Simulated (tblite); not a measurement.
## C$_{6}$H$_{9}$NOSi: geometry relaxation (part 1 of 4)

- system: C$_{6}$H$_{9}$NOSi
- method: GFN2-xTB geometry optimisation, gas phase (tblite 0.8.0)

It belongs to a series of runs on one base structure; here: H replaced by NH2.

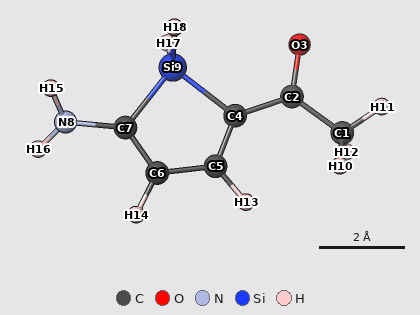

**Figure 1.** The starting structure (ball-and-stick view, seen on its broad side; atoms are numbered from 1 in the order of the input). Bond lengths as drawn: C–C 1.30 to 1.47 Å, C–H 1.10 to 1.14 Å, C–N 1.43 Å, C–O 1.27 Å, C–Si 1.84 to 1.87 Å, H–N 1.03 to 1.06 Å and H–Si 1.45 Å.

### The input
```
{"job": {"kind": "relax", "xc": "GFN2-xTB", "basis": "xTB"}, "charge": 0, "multiplicity": 1}
C     -3.104600    -0.492100    -0.546800
C     -1.970300     0.000300     0.256800
O     -2.228800     0.440500     1.414400
C     -0.596100    -0.004200    -0.164000
C     -0.055600    -0.421100    -1.275100
C      1.334800    -0.304900    -1.423400
C      2.017300     0.207400    -0.417500
N      3.425400     0.434200    -0.288800
Si     0.806300     0.609200     0.914500
H     -3.009500    -0.220400    -1.607500
H     -4.084200    -0.079600    -0.136100
H     -3.142300    -1.609400    -0.404900
H     -0.720100    -0.836700    -2.071300
H      1.895700    -0.623500    -2.342100
H      3.711100     1.378000     0.108300
H      4.122600    -0.275400    -0.563500
H      0.905900    -0.222100     2.096800
H      0.683800     2.026200     1.173900
```

The first line tells a small driver script what to run in tblite; the rest is the geometry in Å.

Run on 1 CPU thread, shared host.

Command:
```bash
OMP_NUM_THREADS=1 python <driver script> task.json out
```

### Log
```
step      E/eV     max force
  0    -709.00297    3.768
  1    -709.40655    3.411
  2    -709.57044    1.084
  3    -709.62460    0.697
  4    -709.67225    0.566
  5    -709.73103    0.543
  6    -709.75640    0.558
  7    -709.79815    0.596
  8    -709.83389    0.552
  9    -709.87451    0.524
 10    -709.91032    0.468
 11    -709.93969    0.430
 12    -709.95830    0.329
 13    -709.97300    0.299
 14    -709.98950    0.345
 15    -710.00318    0.365
 16    -710.01375    0.323
 17    -710.02136    0.310
 18    -710.02880    0.217
 19    -710.03448    0.234
 20    -710.03993    0.218
 21    -710.04434    0.178
 22    -710.04829    0.147
 23    -710.05159    0.147
 24    -710.05438    0.111
 25    -710.05654    0.105
 26    -710.05819    0.088
 27    -710.05950    0.085
 28    -710.06060    0.086
 29    -710.06161    0.071
 30    -710.06265    0.075
 31    -710.06382    0.065
 32    -710.06500    0.081
 33    -710.06601    0.088
 34    -710.06710    0.084
 35    -710.06808    0.078
 36    -710.06887    0.069
 37    -710.06938    0.044
 38    -710.06966    0.035
 39    -710.06983    0.027
 40    -710.06998    0.033
 41    -710.07019    0.046
 42    -710.07047    0.053
 43    -710.07077    0.040
 44    -710.07102    0.034
 45    -710.07126    0.040
 46    -710.07155    0.061
 47    -710.07198    0.071
 48    -710.07252    0.060
 49    -710.07304    0.054
 50    -710.07345    0.048
 51    -710.07378    0.038
 52    -710.07409    0.039
 53    -710.07437    0.039
 54    -710.07461    0.039
 55    -710.07483    0.039
 56    -710.07508    0.037
 57    -710.07532    0.032
 58    -710.07548    0.034
 59    -710.07557    0.031
 60    -710.07565    0.025
 61    -710.07575    0.024
 62    -710.07586    0.030
 63    -710.07598    0.034
 64    -710.07611    0.035
 65    -710.07628    0.037
 66    -710.07647    0.034
 67    -710.07667    0.033
 68    -710.07685    0.028
 69    -710.07703    0.034
 70    -710.07729    0.045
 71    -710.07767    0.050
 72    -710.07809    0.065
 73    -710.07795    0.101
 74    -710.07851    0.042
 75    -710.07865    0.036
 76    -710.07901    0.021
 77    -710.07907    0.024
 78    -710.07916    0.023
 79    -710.07923    0.018
 80    -710.07931    0.022
 81    -710.07936    0.018
 82    -710.07939    0.011
 83    -710.07941    0.010
```

### Trajectory as extended XYZ (Å, eV, eV/Å), 45 of the 84 frames kept, from step=0 to step=83
```
18
Properties=species:S:1:pos:R:3:forces:R:3 step=0 energy=-709.00297
C    -3.1046   -0.4921   -0.5468   -1.4290  -0.7120  -0.3230
C    -1.9703    0.0003    0.2568   -0.3630   1.3970   3.0750
O    -2.2288    0.4405    1.4144    0.7140  -0.6980  -1.9450
C    -0.5961   -0.0042   -0.1640   -1.0220   0.8050   2.3420
C    -0.0556   -0.4211   -1.2751   -1.0640  -1.4970  -3.2900
C     1.3348   -0.3049   -1.4234    1.6520  -1.3530  -2.8550
C     2.0173    0.2074   -0.4175    3.2630   1.2740   1.3180
N     3.4254    0.4342   -0.2888   -0.9370   0.5760   0.0780
Si    0.8063    0.6092    0.9145   -1.1060   0.6190   1.5140
H    -3.0095   -0.2204   -1.6075   -0.0780  -0.3210   0.3470
H    -4.0842   -0.0796   -0.1361    1.2770  -0.4660  -0.4920
H    -3.1423   -1.6094   -0.4049   -0.0170   0.9740  -0.4260
H    -0.7201   -0.8367   -2.0713    0.8840   0.2350   0.2770
H     1.8957   -0.6235   -2.3421   -0.8570   0.0710   0.6600
H     3.7111    1.3780    0.1083   -0.4040  -2.2330  -0.6110
H     4.1226   -0.2754   -0.5635   -0.7980   1.1130   0.0240
H     0.9059   -0.2221    2.0968    0.2140  -0.1050   0.1820
H     0.6838    2.0262    1.1739    0.0720   0.3230   0.1270
18
Properties=species:S:1:pos:R:3:forces:R:3 step=2 energy=-709.57044
C    -3.1285   -0.5049   -0.5519    0.2640   0.0790   0.0370
C    -1.9757    0.0151    0.2843   -0.3590   0.4010   0.9410
O    -2.2242    0.4418    1.4152    0.1770  -0.0830  -0.3700
C    -0.6032    0.0021   -0.1429    0.0940  -0.2330  -0.4650
C    -0.0688   -0.4380   -1.3127    0.4890   0.1770   0.2890
C     1.3664   -0.3236   -1.4552    0.1650   0.0230   0.6460
C     2.0614    0.2260   -0.4061   -0.5820   0.0770  -0.2970
N     3.4140    0.4435   -0.2886   -0.2410  -0.2380  -0.2060
Si    0.7827    0.6219    0.9437   -0.3150   0.1720   0.2340
H    -3.0116   -0.2283   -1.5995   -0.0690  -0.2100   0.0940
H    -4.0577   -0.0899   -0.1473    0.2210  -0.1210  -0.1510
H    -3.1433   -1.5892   -0.4154   -0.0730   0.1090  -0.2790
H    -0.7076   -0.8367   -2.0760    0.1510  -0.1570  -0.4710
H     1.8831   -0.6270   -2.3394    0.0010  -0.3350  -0.4580
H     3.7036    1.3293    0.0975    0.0800  -0.5290   0.1830
H     4.1028   -0.2473   -0.5642   -0.2760   0.5260  -0.2530
H     0.9121   -0.2256    2.1035    0.2260  -0.1420   0.3140
H     0.6856    2.0370    1.1784    0.0480   0.4840   0.2110
18
Properties=species:S:1:pos:R:3:forces:R:3 step=4 energy=-709.67225
C    -3.1204   -0.5030   -0.5496    0.2310   0.0930   0.1040
C    -1.9836    0.0241    0.3012    0.2140   0.0590   0.0870
O    -2.2214    0.4484    1.4249    0.1090   0.0540  -0.0550
C    -0.6032   -0.0048   -0.1538   -0.2210   0.0830   0.2870
C    -0.0543   -0.4361   -1.3115   -0.1010  -0.2080  -0.3340
C     1.3784   -0.3301   -1.4430   -0.1150  -0.3340  -0.4420
C     2.0473    0.2357   -0.4103   -0.2090   0.2440   0.3110
N     3.3974    0.4375   -0.2964   -0.3970   0.0450  -0.0300
Si    0.7654    0.6314    0.9580   -0.1760   0.1090   0.0900
H    -3.0141   -0.2383   -1.5948    0.0620  -0.0630  -0.0770
H    -4.0454   -0.0964   -0.1556   -0.1160   0.0190  -0.0180
H    -3.1462   -1.5820   -0.4293    0.0020  -0.1180  -0.1540
H    -0.6955   -0.8422   -2.0951    0.4750   0.0540  -0.0550
H     1.8792   -0.6413   -2.3548   -0.1380  -0.1520   0.1060
H     3.7060    1.2989    0.1050    0.0980  -0.0820   0.3760
H     4.0902   -0.2233   -0.5780    0.0600  -0.0560  -0.4890
H     0.9233   -0.2317    2.1180    0.1800   0.0240   0.1140
H     0.6881    2.0597    1.1887    0.0400   0.2280   0.1800
18
Properties=species:S:1:pos:R:3:forces:R:3 step=6 energy=-709.75640
C    -3.1013   -0.4975   -0.5419   -0.1530  -0.0840  -0.0600
C    -1.9772    0.0339    0.3160    0.1200  -0.0930  -0.1430
O    -2.2124    0.4628    1.4400    0.1470   0.0350  -0.1450
C    -0.6101   -0.0088   -0.1540    0.1900   0.0160  -0.0470
C    -0.0463   -0.4444   -1.3219   -0.2530  -0.0010   0.2880
C     1.3811   -0.3534   -1.4472   -0.3290   0.0540   0.0470
C     2.0158    0.2562   -0.4050    0.0220  -0.1400  -0.1520
N     3.3623    0.4346   -0.3055    0.1440   0.1240   0.1170
Si    0.7340    0.6495    0.9805    0.0040   0.0650  -0.0070
H    -3.0110   -0.2523   -1.5943    0.1950   0.0990  -0.0420
H    -4.0386   -0.1024   -0.1659   -0.1210   0.0650   0.0500
H    -3.1480   -1.5807   -0.4539    0.1130  -0.0870   0.0300
H    -0.6535   -0.8463   -2.1227    0.1470  -0.0240  -0.1020
H     1.8680   -0.6682   -2.3654   -0.0150  -0.0950   0.2600
H     3.7135    1.2585    0.1398   -0.0600  -0.0010   0.4150
H     4.0739   -0.1977   -0.6269   -0.2670  -0.0490  -0.4880
H     0.9477   -0.2345    2.1393    0.1000   0.2440  -0.1470
H     0.6935    2.0972    1.2124    0.0160  -0.1300   0.1260
18
Properties=species:S:1:pos:R:3:forces:R:3 step=8 energy=-709.83389
C    -3.0942   -0.4986   -0.5396   -0.1490  -0.0900  -0.1260
C    -1.9624    0.0351    0.3182   -0.3230  -0.1020  -0.1160
O    -2.1886    0.4801    1.4399    0.0570   0.0160  -0.1230
C    -0.6084   -0.0084   -0.1487    0.0610  -0.1060  -0.2670
C    -0.0567   -0.4574   -1.3186    0.0380   0.1120   0.2750
C     1.3583   -0.3703   -1.4451    0.1690   0.2500   0.2570
C     1.9881    0.2657   -0.4105    0.3710  -0.0330   0.0780
N     3.3373    0.4394   -0.3063    0.0950  -0.0140   0.0360
Si    0.7061    0.6732    0.9999    0.3510  -0.0320  -0.2490
H    -2.9898   -0.2571   -1.5963    0.1510   0.1540   0.1000
H    -4.0417   -0.1030   -0.1723    0.0910  -0.0200  -0.0040
H    -3.1394   -1.5871   -0.4758    0.1060   0.0360   0.1410
H    -0.5983   -0.8525   -2.1582   -0.3450  -0.1160  -0.0480
H     1.8540   -0.7049   -2.3518   -0.0210  -0.0520   0.2520
H     3.7149    1.2157    0.2139   -0.2230  -0.2740   0.1720
H     4.0301   -0.1729   -0.7216   -0.4230   0.2340  -0.2660
H     0.9818   -0.2143    2.1478    0.0230   0.2740  -0.1820
H     0.7001    2.1237    1.2487   -0.0280  -0.2370   0.0700
18
Properties=species:S:1:pos:R:3:forces:R:3 step=9 energy=-709.87451
C    -3.0960   -0.5020   -0.5420   -0.0160  -0.0260  -0.0750
C    -1.9606    0.0317    0.3139   -0.3010  -0.0250  -0.0270
O    -2.1739    0.4887    1.4337   -0.0820   0.0070  -0.0630
C    -0.6070   -0.0088   -0.1484   -0.1540  -0.0930  -0.1620
C    -0.0644   -0.4633   -1.3126    0.2540   0.0390  -0.1180
C     1.3480   -0.3717   -1.4390    0.3650   0.2410   0.2890
C     1.9844    0.2680   -0.4111    0.2080   0.0540   0.2220
N     3.3298    0.4425   -0.3045    0.0580  -0.0720  -0.0260
Si    0.7028    0.6839    1.0016    0.3530  -0.0870  -0.3560
H    -2.9734   -0.2538   -1.5959    0.0720   0.1340   0.1160
H    -4.0434   -0.1027   -0.1744    0.1390  -0.0710  -0.0480
H    -3.1311   -1.5912   -0.4817    0.0560   0.0570   0.1380
H    -0.5781   -0.8575   -2.1751   -0.4260  -0.0830   0.1440
H     1.8462   -0.7241   -2.3345    0.0120  -0.0460   0.1490
H     3.7094    1.1903    0.2588   -0.2030  -0.3900   0.0200
H     3.9963   -0.1571   -0.7792   -0.3020   0.3450  -0.1300
H     0.9994   -0.1944    2.1449    0.0110   0.2030  -0.1110
H     0.7026    2.1279    1.2690   -0.0420  -0.1870   0.0390
18
Properties=species:S:1:pos:R:3:forces:R:3 step=11 energy=-709.93969
C    -3.0994   -0.5081   -0.5484    0.1710   0.0590   0.0560
C    -1.9684    0.0261    0.3055    0.0590   0.1080   0.0940
O    -2.1618    0.4998    1.4211   -0.2790   0.0000   0.0350
C    -0.6118   -0.0134   -0.1558   -0.1330  -0.0030  -0.0060
C    -0.0640   -0.4692   -1.3119    0.2170   0.0090  -0.3130
C     1.3493   -0.3624   -1.4202    0.1890  -0.0400  -0.0430
C     1.9889    0.2731   -0.3991   -0.1180   0.0700   0.1510
N     3.3246    0.4434   -0.3023   -0.0810  -0.0430   0.0090
Si    0.7155    0.6923    0.9825   -0.0760  -0.0760  -0.1860
H    -2.9472   -0.2405   -1.5909   -0.0490   0.0520   0.0140
H    -4.0412   -0.1054   -0.1790    0.0350  -0.0870  -0.0770
H    -3.1168   -1.5952   -0.4806   -0.0230   0.0200   0.0520
H    -0.5743   -0.8675   -2.1843   -0.2640  -0.0180   0.3390
H     1.8388   -0.7508   -2.3008    0.1650  -0.0100   0.0040
H     3.6931    1.1398    0.3217    0.0600  -0.2840  -0.0090
H     3.9393   -0.1203   -0.8644    0.1420   0.2610  -0.1130
H     1.0231   -0.1559    2.1334    0.0250   0.0380   0.0210
H     0.7035    2.1203    1.2969   -0.0390  -0.0560  -0.0300
18
Properties=species:S:1:pos:R:3:forces:R:3 step=13 energy=-709.97300
C    -3.0910   -0.5083   -0.5487    0.0500   0.0210   0.0160
C    -1.9708    0.0305    0.3080    0.1340   0.0430  -0.0210
O    -2.1716    0.5077    1.4198   -0.1540   0.0020   0.0120
C    -0.6171   -0.0178   -0.1662    0.0790   0.1270   0.1110
C    -0.0523   -0.4689   -1.3218   -0.1250   0.0300   0.0280
C     1.3611   -0.3623   -1.4128   -0.1500  -0.0850  -0.1440
C     1.9848    0.2808   -0.3870   -0.1120  -0.1400  -0.2140
N     3.3142    0.4393   -0.3028    0.1350   0.0050   0.0630
Si    0.7121    0.6949    0.9675   -0.2480  -0.0100   0.1660
H    -2.9362   -0.2321   -1.5867   -0.0380   0.0160  -0.0540
H    -4.0358   -0.1132   -0.1876   -0.0610  -0.0310  -0.0270
H    -3.1106   -1.5945   -0.4795    0.0120  -0.0080   0.0160
H    -0.5864   -0.8760   -2.1741   -0.1120  -0.0310   0.2140
H     1.8457   -0.7681   -2.2851    0.2800   0.0200  -0.0450
H     3.6898    1.0904    0.3587    0.1750  -0.1410   0.0520
H     3.9142   -0.0790   -0.9203    0.1800   0.2110  -0.0780
H     1.0393   -0.1335    2.1305   -0.0020   0.0140  -0.0120
H     0.7019    2.1164    1.3116   -0.0420  -0.0420  -0.0840
18
Properties=species:S:1:pos:R:3:forces:R:3 step=15 energy=-710.00318
C    -3.0787   -0.5064   -0.5483   -0.1450  -0.0350  -0.1020
C    -1.9674    0.0391    0.3113   -0.0990  -0.0340  -0.0870
O    -2.1935    0.5148    1.4195    0.1010  -0.0040  -0.0570
C    -0.6174   -0.0131   -0.1695    0.0450   0.1570   0.1280
C    -0.0485   -0.4651   -1.3281   -0.2300  -0.0090   0.2830
C     1.3644   -0.3695   -1.4186   -0.1810   0.0140  -0.0780
C     1.9775    0.2802   -0.3875   -0.0150  -0.1850  -0.1760
N     3.3069    0.4314   -0.3021    0.2750   0.0060   0.0070
Si    0.6926    0.6960    0.9652    0.1200   0.0300   0.1900
H    -2.9304   -0.2238   -1.5861   -0.0020  -0.0310  -0.0550
H    -4.0333   -0.1239   -0.1985   -0.0420   0.0210   0.0260
H    -3.1042   -1.5930   -0.4774    0.0790   0.0020  -0.0190
H    -0.6103   -0.8874   -2.1477   -0.0610  -0.0750  -0.0130
H     1.8740   -0.7821   -2.2756    0.1370   0.0520  -0.0340
H     3.7019    1.0329    0.3970    0.0710  -0.1280  -0.0220
H     3.9071   -0.0215   -0.9764    0.0290   0.2160   0.0720
H     1.0538   -0.1134    2.1285   -0.0280  -0.0480   0.0300
H     0.6966    2.1110    1.3178   -0.0540   0.0510  -0.0920
18
Properties=species:S:1:pos:R:3:forces:R:3 step=17 energy=-710.02136
C    -3.0794   -0.5065   -0.5532   -0.0950  -0.0130  -0.0720
C    -1.9701    0.0425    0.3082   -0.1430   0.0050  -0.0200
O    -2.2046    0.5160    1.4154    0.0930   0.0080  -0.0110
C    -0.6167   -0.0007   -0.1626   -0.0670   0.0500   0.0180
C    -0.0581   -0.4634   -1.3201   -0.0280  -0.0800   0.0950
C     1.3575   -0.3718   -1.4288    0.0100   0.0500   0.0390
C     1.9779    0.2691   -0.3952    0.0700  -0.0410   0.0840
N     3.3121    0.4257   -0.3007    0.0450  -0.0660  -0.1020
Si    0.6917    0.6949    0.9704    0.3080   0.0280  -0.0140
H    -2.9301   -0.2199   -1.5898   -0.0190  -0.0650  -0.0560
H    -4.0358   -0.1283   -0.2021   -0.0230   0.0220   0.0170
H    -3.0972   -1.5925   -0.4743    0.0680  -0.0030  -0.0640
H    -0.6335   -0.8963   -2.1257   -0.0210  -0.0500  -0.0210
H     1.8995   -0.7817   -2.2729   -0.1330   0.0660  -0.0040
H     3.7155    1.0042    0.4130   -0.0270  -0.0940  -0.0170
H     3.9168    0.0157   -0.9976    0.0060   0.1530   0.0540
H     1.0560   -0.1077    2.1286   -0.0070  -0.1210   0.1360
H     0.6896    2.1073    1.3110   -0.0370   0.1520  -0.0610
18
Properties=species:S:1:pos:R:3:forces:R:3 step=19 energy=-710.03448
C    -3.0862   -0.5075   -0.5603    0.0560   0.0370   0.0330
C    -1.9785    0.0446    0.3047    0.0850   0.0620   0.0370
O    -2.2028    0.5181    1.4131   -0.0980   0.0070   0.0340
C    -0.6194    0.0095   -0.1567    0.0240  -0.0210  -0.0240
C    -0.0665   -0.4689   -1.3089    0.0880  -0.0420  -0.0910
C     1.3518   -0.3702   -1.4303    0.0450  -0.0030   0.0720
C     1.9810    0.2597   -0.3960    0.0370   0.0110   0.1260
N     3.3152    0.4212   -0.3029    0.0760  -0.0370  -0.0770
Si    0.7093    0.6976    0.9747    0.0390  -0.0160  -0.0460
H    -2.9304   -0.2230   -1.5962   -0.0530  -0.0430  -0.0470
H    -4.0395   -0.1289   -0.2030   -0.0460  -0.0130  -0.0270
H    -3.0886   -1.5930   -0.4787    0.0110  -0.0110  -0.0600
H    -0.6423   -0.9044   -2.1181    0.0300  -0.0070   0.0960
H     1.9020   -0.7786   -2.2718   -0.2240   0.0680   0.0010
H     3.7209    0.9821    0.4242   -0.0650  -0.0880  -0.0360
H     3.9231    0.0432   -1.0132    0.0080   0.0980   0.0120
H     1.0581   -0.1123    2.1382   -0.0180  -0.0510   0.0650
H     0.6840    2.1172    1.3048    0.0040   0.0510  -0.0680
18
Properties=species:S:1:pos:R:3:forces:R:3 step=21 energy=-710.04434
C    -3.0859   -0.5057   -0.5649    0.0750   0.0270   0.0270
C    -1.9814    0.0527    0.3053    0.1090   0.0110  -0.0020
O    -2.2120    0.5227    1.4139   -0.0880  -0.0020  -0.0170
C    -0.6192    0.0178   -0.1546    0.0840  -0.0150   0.0490
C    -0.0669   -0.4745   -1.3029    0.0160   0.0570   0.0300
C     1.3510   -0.3708   -1.4262   -0.0240  -0.0150   0.0730
C     1.9850    0.2515   -0.3901    0.0350  -0.0450   0.0020
N     3.3191    0.4138   -0.3083    0.0920  -0.0010  -0.0380
Si    0.7222    0.7002    0.9778   -0.1350  -0.0270   0.0590
H    -2.9332   -0.2277   -1.6042   -0.0420  -0.0010   0.0020
H    -4.0436   -0.1334   -0.2090   -0.0030  -0.0340  -0.0420
H    -3.0786   -1.5926   -0.4874   -0.0030   0.0180  -0.0200
H    -0.6529   -0.9160   -2.1013    0.0820  -0.0100   0.0640
H     1.8949   -0.7753   -2.2707   -0.1670   0.0440  -0.0450
H     3.7243    0.9405    0.4414   -0.0100  -0.0050   0.0240
H     3.9279    0.0890   -1.0422   -0.0150   0.0270  -0.0190
H     1.0623   -0.1154    2.1511   -0.0510   0.0580  -0.0630
H     0.6784    2.1293    1.2959    0.0460  -0.0880  -0.0840
18
Properties=species:S:1:pos:R:3:forces:R:3 step=23 energy=-710.05159
C    -3.0808   -0.5027   -0.5672    0.0100  -0.0190  -0.0400
C    -1.9780    0.0598    0.3062   -0.0520  -0.0440  -0.0190
O    -2.2246    0.5262    1.4129    0.0060   0.0100  -0.0400
C    -0.6148    0.0232   -0.1491   -0.0210  -0.0040   0.0950
C    -0.0657   -0.4750   -1.2959   -0.0350   0.0680   0.1250
C     1.3494   -0.3724   -1.4186   -0.0190  -0.0010   0.0150
C     1.9914    0.2427   -0.3835    0.0030  -0.0500  -0.0210
N     3.3264    0.4087   -0.3140   -0.0240   0.0160   0.0140
Si    0.7248    0.7003    0.9834   -0.0430  -0.0240   0.0320
H    -2.9384   -0.2313   -1.6102    0.0050   0.0440   0.0190
H    -4.0460   -0.1397   -0.2167    0.0720  -0.0310  -0.0190
H    -3.0706   -1.5906   -0.4956    0.0150   0.0270   0.0210
H    -0.6553   -0.9259   -2.0839    0.0740  -0.0100   0.0070
H     1.8766   -0.7695   -2.2735   -0.0580   0.0120  -0.0910
H     3.7262    0.9068    0.4558    0.0660   0.0460   0.0510
H     3.9312    0.1266   -1.0670   -0.0070  -0.0150  -0.0350
H     1.0618   -0.1141    2.1577   -0.0550   0.0660  -0.0480
H     0.6775    2.1332    1.2829    0.0620  -0.0910  -0.0650
```

Time and hardware: the GFN2-xTB geometry optimisation behind this (18 atoms in its input) took 0.53 s on one thread of Arm Neoverse V2, with a peak memory of 0.18 GiB. The machine was shared with other jobs, which can slow a run.
